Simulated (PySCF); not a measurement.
**What a change does: NMR shielding calculation on C₂H₅NOSi**

System: C₂H₅NOSi.
Method of the first run: GIAO PBE0/6-31G* NMR shielding, non-relativistic, gas phase (PySCF 2.14.0).

The geometry comes from this level: PBE0-D3(BJ)/def2-SVP. Text and figures count atoms from 1; the logs count them from 0 in places.

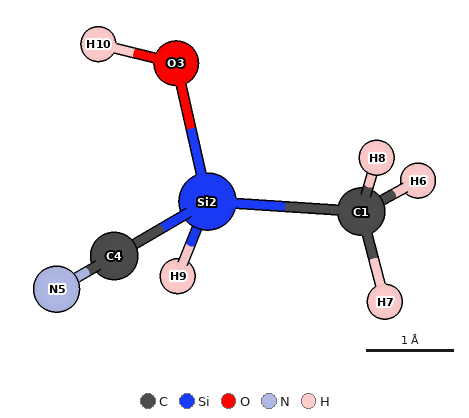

**Figure 1.** The input geometry (ball-and-stick view, seen at a tilt; atoms are numbered from 1 in the order of the input). Bond lengths as drawn: C–H 1.10 Å, C–N 1.16 Å, C–Si 1.85 to 1.87 Å, H–O 0.96 Å, H–Si 1.49 Å and O–Si 1.66 Å.

## Input file, the first run
```
{"job": {"kind": "nmr", "xc": "PBE0", "basis": "6-31G*", "pop": true}, "charge": 0, "multiplicity": 1}
C     -1.431089    -0.142707     0.055144
Si     0.365168     0.206561     0.329642
O      0.747892     1.616492    -0.452951
C      1.370318    -1.186376    -0.416168
N      1.990822    -2.046708    -0.885347
H     -2.044106     0.659910     0.492625
H     -1.719567    -1.097316     0.519917
H     -1.646790    -0.197768    -1.022255
H      0.758016     0.238249     1.766652
H      1.658276     1.923824    -0.409428
```

The first line tells a small driver script what to run in PySCF; the rest is the geometry in Å.

Launched with:
```bash
OMP_NUM_THREADS=1 python <driver script> task.json out
```

Hardware: 1 CPU thread, shared host.

## Output (the first run)
```
coarse grid: 9048 points
cycle   1  E = -498.2728271823  dE =  4.083e-01  |g| = 7.623e-01  |ddm| = 2.980e+00
cycle   2  E = -498.0454952495  dE =  2.273e-01  |g| = 1.293e+00  |ddm| = 1.539e+00
cycle   3  E = -498.3830403367  dE = -3.375e-01  |g| = 2.221e-01  |ddm| = 1.061e+00
cycle   4  E = -498.3926691403  dE = -9.629e-03  |g| = 8.899e-02  |ddm| = 1.866e-01
cycle   5  E = -498.3943101825  dE = -1.641e-03  |g| = 2.244e-02  |ddm| = 7.265e-02
cycle   6  E = -498.3944287375  dE = -1.186e-04  |g| = 3.687e-03  |ddm| = 1.959e-02
cycle   7  E = -498.3944322936  dE = -3.556e-06  |g| = 7.959e-04  |ddm| = 3.922e-03
final grid: 83408 points
cycle   8  E = -498.3436070557  dE = -1.180e-05  |g| = 6.623e-03  |ddm| = 1.334e-02
cycle   9  E = -498.3435996571  dE =  7.399e-06  |g| = 8.959e-03  |ddm| = 1.231e-02
cycle  10  E = -498.3436172621  dE = -1.761e-05  |g| = 1.534e-03  |ddm| = 7.118e-03
cycle  11  E = -498.3436177572  dE = -4.951e-07  |g| = 3.985e-04  |ddm| = 1.127e-03
cycle  12  E = -498.3436177894  dE = -3.224e-08  |g| = 1.111e-04  |ddm| = 3.240e-04
cycle  13  E = -498.3436177919  dE = -2.499e-09  |g| = 3.009e-05  |ddm| = 1.008e-04
cycle  14  E = -498.3436177922  dE = -2.312e-10  |g| = 3.991e-06  |ddm| = 2.930e-05
converged SCF energy = -498.3436177922

GIAO shielding tensors (ppm)
atom      isotropic    diamagn.    paramagn.     s11        s22        s33       span
  0 C      196.031     252.561     -56.530    185.555    200.632    201.906     16.352
  1 Si     440.276     881.541    -441.265    364.973    452.533    503.323    138.350
  2 O      306.408     389.054     -82.646    284.065    301.685    333.475     49.410
  3 C       78.893     259.714    -180.821    -27.048    -24.836    288.562    315.610
  4 N      -54.447     336.348    -390.795   -232.485   -223.674    292.819    525.304
  5 H       31.510      29.132       2.378     27.288     28.910     38.332     11.044
  6 H       31.858      29.453       2.405     27.776     29.049     38.749     10.972
  7 H       31.290      29.782       1.508     27.247     29.110     37.512     10.265
  8 H       26.807      28.970      -2.163     24.026     24.559     31.835      7.810
  9 H       30.844      27.306       3.538     23.040     25.875     43.618     20.578
```

The second run used a changed input.

## The two runs side by side

```tsv
quantity	the first run	the second run
outcome	converged	converged
total energy (hartree)	−498.343618	−498.477896
HOMO (eV)	−9.09	−9.33
LUMO (eV)	−0.42	−0.82
dipole moment (D)	3.15	3.37
shielding of C1 (ppm)	196.0	186.0
shielding of Si2 (ppm)	440.3	377.5
shielding of O3 (ppm)	306.4	294.5
shielding of C4 (ppm)	78.9	52.7
shielding of N5 (ppm)	−54.4	−94.0
shielding of H7 (ppm)	31.9	31.2
shielding of H9 (ppm)	26.8	26.1
SCF iterations	14	14
basis functions	84	234
wall time (shared host)	10 s	31 s
```

What was changed in the input?

The change (lines with − go, lines with + come):
```diff
-"basis": "6-31G*"
+"basis": "IGLO-III"
```

The total energy of the second run is 84.3 kcal/mol lower, which measures the change of settings and not a stability. The HOMO goes from −9.09 to −9.33 eV. The LUMO goes from −0.42 to −0.82 eV. The dipole moment goes from 3.15 to 3.37 D. Of all shieldings, the largest change is that of Si2, by −62.7 ppm. The number of SCF iterations is the same. The basis functions go from 84 to 234.

## Output (the second run)
```
coarse grid: 9048 points
cycle   1  E = -498.3490451933  dE =  3.712e-01  |g| = 8.154e-01  |ddm| = 2.282e+00
cycle   2  E = -498.0847577406  dE =  2.643e-01  |g| = 1.418e+00  |ddm| = 1.003e+00
cycle   3  E = -498.4627878214  dE = -3.780e-01  |g| = 2.290e-01  |ddm| = 7.126e-01
cycle   4  E = -498.4714887310  dE = -8.701e-03  |g| = 1.112e-01  |ddm| = 1.217e-01
cycle   5  E = -498.4739171557  dE = -2.428e-03  |g| = 3.092e-02  |ddm| = 5.477e-02
cycle   6  E = -498.4741135933  dE = -1.964e-04  |g| = 4.296e-03  |ddm| = 1.634e-02
cycle   7  E = -498.4741177715  dE = -4.178e-06  |g| = 1.349e-03  |ddm| = 3.662e-03
final grid: 83408 points
cycle   8  E = -498.4778846051  dE = -6.828e-05  |g| = 7.457e-03  |ddm| = 3.828e-02
cycle   9  E = -498.4778739844  dE =  1.062e-05  |g| = 1.024e-02  |ddm| = 8.843e-03
cycle  10  E = -498.4778946072  dE = -2.062e-05  |g| = 2.344e-03  |ddm| = 5.041e-03
cycle  11  E = -498.4778956778  dE = -1.071e-06  |g| = 6.759e-04  |ddm| = 1.068e-03
cycle  12  E = -498.4778957560  dE = -7.825e-08  |g| = 2.883e-04  |ddm| = 3.364e-04
cycle  13  E = -498.4778957713  dE = -1.522e-08  |g| = 4.090e-05  |ddm| = 1.354e-04
cycle  14  E = -498.4778957716  dE = -3.586e-10  |g| = 8.119e-06  |ddm| = 3.255e-05
converged SCF energy = -498.4778957716

GIAO shielding tensors (ppm)
atom      isotropic    diamagn.    paramagn.     s11        s22        s33       span
  0 C      185.986     249.158     -63.173    174.760    190.548    192.649     17.889
  1 Si     377.546     892.496    -514.950    301.071    388.619    442.948    141.877
  2 O      294.540     383.692     -89.152    274.314    288.631    320.676     46.363
  3 C       52.726     252.792    -200.065    -66.521    -64.429    289.129    355.650
  4 N      -93.981     341.466    -435.447   -289.536   -279.098    286.691    576.227
  5 H       30.864      27.856       3.008     26.985     28.123     37.483     10.498
  6 H       31.186      28.322       2.864     27.280     28.347     37.931     10.652
  7 H       30.691      28.513       2.178     27.165     28.375     36.533      9.368
  8 H       26.109      29.235      -3.125     23.568     23.997     30.763      7.196
  9 H       30.428      30.626      -0.198     22.539     25.229     43.515     20.976
```

Hardware for the timed runs behind this: one thread of Arm Neoverse N1. The machines were shared with other jobs.
